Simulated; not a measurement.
## Electronic structure of Ti2RuC3 in real space

```cif
data_structure
_symmetry_space_group_name_H-M 'P 1'
_symmetry_Int_Tables_number 1
_cell_length_a 3.0892
_cell_length_b 4.3382
_cell_length_c 8.9627
_cell_angle_alpha 90.000
_cell_angle_beta 90.000
_cell_angle_gamma 90.000
_cell_volume 120.11
loop_
_atom_site_label
_atom_site_type_symbol
_atom_site_fract_x
_atom_site_fract_y
_atom_site_fract_z
_atom_site_occupancy
Ti1 Ti 0.00000 0.00000 0.33186 1
Ti2 Ti 0.50000 0.50000 0.83186 1
Ti3 Ti 0.00000 0.00000 0.66814 1
Ti4 Ti 0.50000 0.50000 0.16814 1
Ru1 Ru 0.00000 0.00000 0.00000 1
Ru2 Ru 0.50000 0.50000 0.50000 1
C1 C 0.50000 0.00000 0.16882 1
C2 C 0.00000 0.50000 0.66882 1
C3 C 0.00000 0.50000 0.33118 1
C4 C 0.50000 0.00000 0.83118 1
C5 C 0.00000 0.50000 0.00000 1
C6 C 0.50000 0.00000 0.50000 1
```

Space group Immm; a generated structure, not necessarily the stable one; computed without spin polarisation.

All numbers below come from DFT PBE, scalar-relativistic, plane waves, PAW.

Core electrons are frozen (PAW), and the valence fields are smoothed inside the atomic spheres.

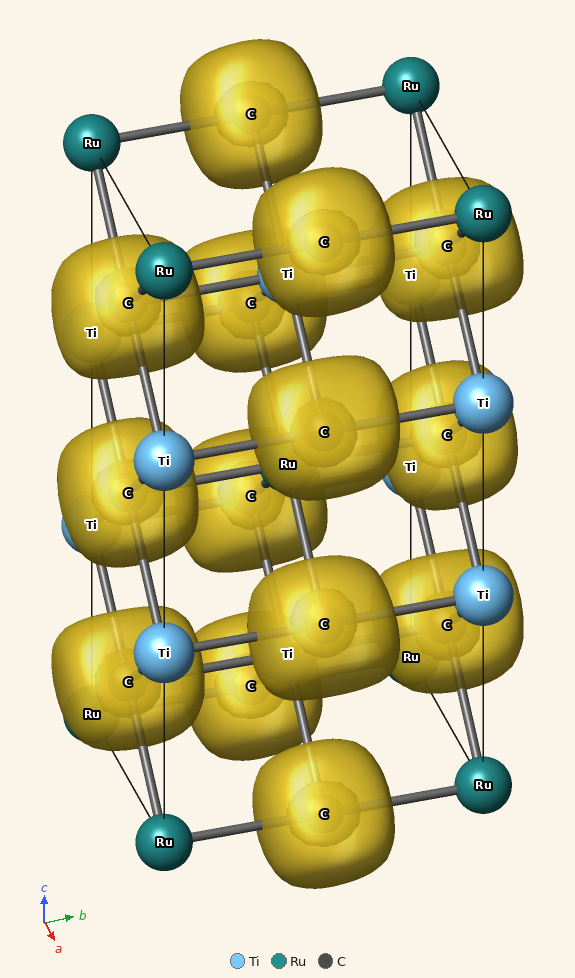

Figure 1. Isosurface of the electron localisation function at 0.6 (yellow), seen at an oblique angle. Only the valence region is drawn (cores and ρ < 0.01 e/Å³ removed). Sticks mark near contacts.

**Identify the bonds, lone pairs and shells in this picture.**

The ELF exceeds this value in six regions wrapped around C (the valence shell of each), counted in one cell of 12 atoms. Regions shared between cells count once. Along the contacts the grid gives the following. Ti–C (2.13 Å): the ELF peaks at about 0.75 in the valence shell of C, 0.7 Å from its nucleus, and is about 0.25 at the midpoint. Ru–C (2.16 Å): the ELF peaks at about 0.75 in the valence shell of C, 0.7 Å from its nucleus, and is about 0.25 at the midpoint.

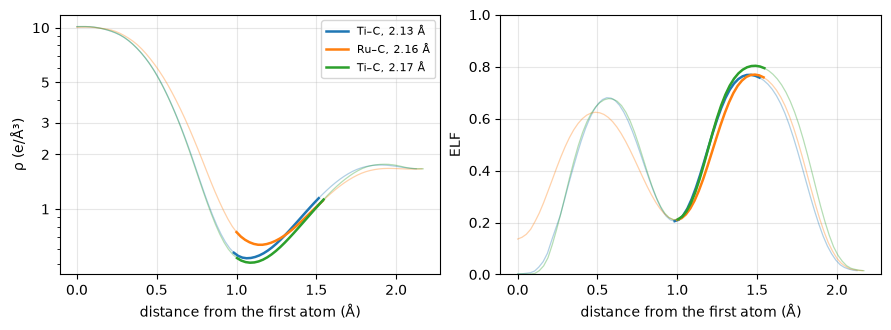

Figure 2. Valence charge density (pseudo) and ELF along straight lines between neighbouring atoms. Thin, pale parts lie inside the atomic spheres.

**What can be read from the curves?**

Ti–C (2.13 Å): ρ at the midpoint is about 0.53 e/Å³; the ELF peaks at about 0.75 in the valence shell of C, 0.7 Å from its nucleus, and is about 0.25 at the midpoint.
Ru–C (2.16 Å): ρ is about 0.66 e/Å³ halfway; the ELF peaks at about 0.75 in the valence shell of C, 0.7 Å from its nucleus, and is about 0.25 at the midpoint.
Ti–C (2.17 Å): the density is about 0.51 e/Å³ at the midpoint; the ELF peaks at about 0.80 in the valence shell of C, 0.7 Å from its nucleus, and is about 0.25 at the midpoint.

**How much charge does the calculation move between the atoms?**

Electrons move from Ti and Ru towards C. Bader charges: Ti +1.70, Ru +0.79 and C −1.39 e.

**Does the calculation give a band gap?**

It is gapless in this calculation (a metal or semimetal).

Cost: the PBE single point behind this (6 atoms in its input) took 2.2 min (wall time) on one thread of Intel Xeon at 2.7 GHz, with a peak memory of 1 GiB. The command was `dft run input.yaml --threads 1 --pin off --max-ram 2560MiB --backend cpu --events-out ev --progress --plain --runs-dir out`. The host was shared, and the program was a development build.
